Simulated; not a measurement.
CH$_{6}$FOPSi: several calculations on one system

Part 1: Relaxation

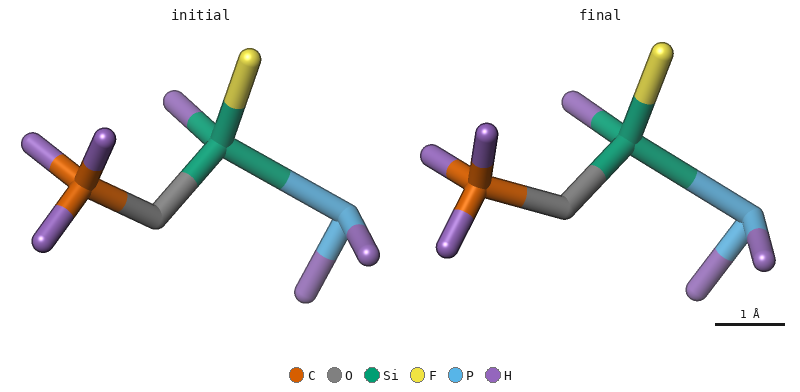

The structure of CH6FOPSi before (left) and after (right) a relaxation, at one scale.

Style: stick. Shown at a tilt.

The run was meant to prepare an end point of a later path (inversion) calculation, from a guessed geometry; whether the relaxed structure still is that end point isn't judged here.

Method: RKS PBE0-D4/def2-SVP. Set-up: no spin polarisation; force threshold 0.015 eV/Å; at most 40 steps.

Question: What changed between the two?

Answer: The energy falls by 0.255 eV in 8 geometry steps. The largest force component goes from 2.4 to 0.012 eV/Å. The largest moves after the best rigid fit, 0.27 Å, are those of O and H atoms. By element the largest moves are H 0.27 Å, O 0.27 Å, F 0.21 Å, Si 0.12 Å, P 0.09 Å, C 0.08 Å. Near-neighbour distances that change, for instance: C–O 1.352 → 1.406 Å, H–P 1.375 → 1.430 Å, C–H 1.148 → 1.105 Å, H–Si 1.469 → 1.491 Å. Among the angles between lasting bonds that change: C–O–Si 117.0° → 125.5°, Si–P–H 97.0° → 91.4°, Si–P–H 95.7° → 91.9°. The run took 16 s on 2 threads of Intel(R) Xeon(R) 6975P-C (Granite Rapids) (shared host), peak memory 0.25 GiB.

Part 2: Relaxation

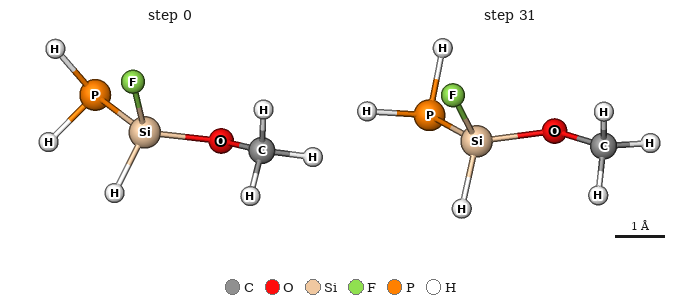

The structure of CH$_{6}$FOPSi before (left) and after (right) a relaxation, at one scale.

Style: ball-and-stick. Shown at a tilt.

The run was meant to prepare an end point of a later path (inversion) calculation, from a guessed geometry; whether the relaxed structure still is that end point isn't judged here.

Method: RKS PBE0-D4/def2-SVP.

The input:
```yaml
crystal:
  periodic: [false, false, false]
  atoms:
    - { symbol: C, position_ang: [-1.4889, 0.8654, -0.4982] }
    - { symbol: O, position_ang: [-0.6378, -0.177, -0.3732] }
    - { symbol: Si, position_ang: [0.8719, 0.1577, 0.1449] }
    - { symbol: F, position_ang: [0.8734, 1.1141, 1.4408] }
    - { symbol: P, position_ang: [1.8524, -1.76, 0.7016] }
    - { symbol: H, position_ang: [-2.4875, 0.5315, -0.8853] }
    - { symbol: H, position_ang: [-1.7044, 1.3946, 0.459] }
    - { symbol: H, position_ang: [-1.1323, 1.6634, -1.2417] }
    - { symbol: H, position_ang: [1.6738, 0.856, -0.8681] }
    - { symbol: H, position_ang: [2.97007, -1.61069, -0.08573] }
    - { symbol: H, position_ang: [2.46833, -1.26171, 1.90667] }
basis:
  gaussian: { orbitals: def2-SVP }
hamiltonian:
  xc: pbe0
  dispersion: d4
relax:
  f_tol: 0.015
  max_steps: 40
```

Command:
```bash
dft run input.yaml --threads 2 --pin off --max-ram 3072MiB --backend cpu --events-out ev --progress --plain --runs-dir out
```

What changed between the two?

Answer. The energy falls by 7.24 kcal/mol in 26 accepted moves (31 points after the start). The largest force component goes from 2.4 to 0.0099 eV/Å. The line search rejected the trial steps at points 9, 12, 16, 20, 23 of the run, counted from 0. The forces were under the threshold at step 6 (counted from 0), but the run went on from there. H11 moves most after the best rigid fit: 1.15 Å. By element the largest moves are H 1.15 Å, F 0.50 Å, P 0.45 Å, O 0.29 Å, Si 0.25 Å, C 0.10 Å. Near-neighbour distances that change, for instance: P5–H10 1.375 → 1.430 Å, C1–O2 1.352 → 1.405 Å, C1–H8 1.148 → 1.105 Å, Si3–H9 1.469 → 1.491 Å. Among the angles between lasting bonds that change: C1–O2–Si3 117.0° → 125.8°, Si3–P5–H10 97.0° → 92.2°, F4–Si3–P5 108.1° → 112.4°. Among other motions, groups turn about Si3–P5 by about 65°. Cost: 51 s on 2 threads of Intel(R) Xeon(R) 6975P-C (Granite Rapids), on a shared host, peak memory 0.25 GiB.

Part 3: Path

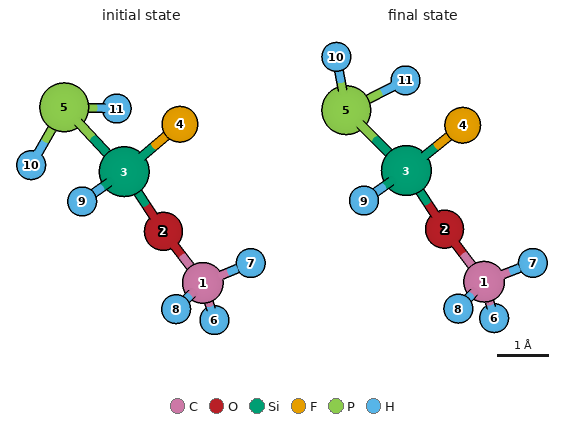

The two relaxed end points of a path for CH$_{6}$FOPSi. Style: ball-and-stick. Shown from a free direction.

Method: RKS PBE0-D4/def2-SVP.

Set-up: 9 movable images; climbing image; force threshold 0.05 eV/Å; iteration limit 60.

Start:
```xyz
11

C    -1.5530    0.9070   -0.5310
O    -0.6559   -0.0943   -0.1191
Si    0.9340    0.1370    0.2490
F     1.0391    1.0886    1.5638
P     1.9033   -1.8270    0.7212
H    -2.4789    0.4268   -0.8800
H    -1.8066    1.5871    0.2997
H    -1.1453    1.5114   -1.3621
H     1.6235    0.8663   -0.8534
H     1.4495   -2.3873   -0.5133
H     0.7555   -2.2728    1.4458
```

End:
```xyz
11

C    -1.6445    1.0537   -0.5047
O    -0.8427   -0.0755   -0.2685
Si    0.7813   -0.0641    0.0010
F     1.0876    0.7433    1.3809
P     1.3936   -2.2142    0.1175
H    -2.6345    0.7165   -0.8454
H    -1.7782    1.6521    0.4126
H    -1.2168    1.7077   -1.2864
H     1.5039    0.6847   -1.0670
H     2.6579   -1.8790    0.6950
H     0.7577   -2.3823    1.3857
```

Predict the minimum-energy path and its barrier.

The highest point, image 4, lies 0.97 eV above the start and 0.99 eV above the end; the end is at −0.02 eV relative to the start. The motion is an umbrella inversion at P5. No bond forms or breaks between the ends. Bond angles that change up to the highest image, for instance: Si3–P5–H11 91.9° → 125.0°, Si3–P5–H10 91.4° → 121.5°. The band converged in 30 iterations. The largest component of the band force went from 35 to 0.037 eV/Å. The climbing image converged on the top of the path. Its vibrational analysis gives one imaginary mode (657i cm⁻¹), as a transition state must have.

Energies of the converged images:

```csv
image,path (Å),E (eV)
0,0.00,0.000
1,0.70,0.010
2,1.41,0.032
3,2.11,0.154
4,2.81,0.971
5,3.13,0.668
6,3.44,0.238
7,3.76,0.055
8,4.08,-0.008
9,4.39,-0.018
10,4.71,-0.019
```

The geometry at the top of the path:

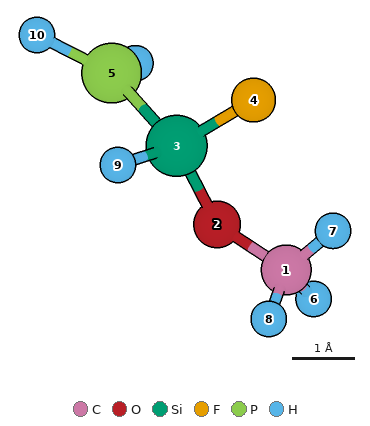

The run took 6.2 min on 2 threads of Intel(R) Xeon(R) 6975P-C (Granite Rapids) (shared host), peak memory 0.27 GiB.
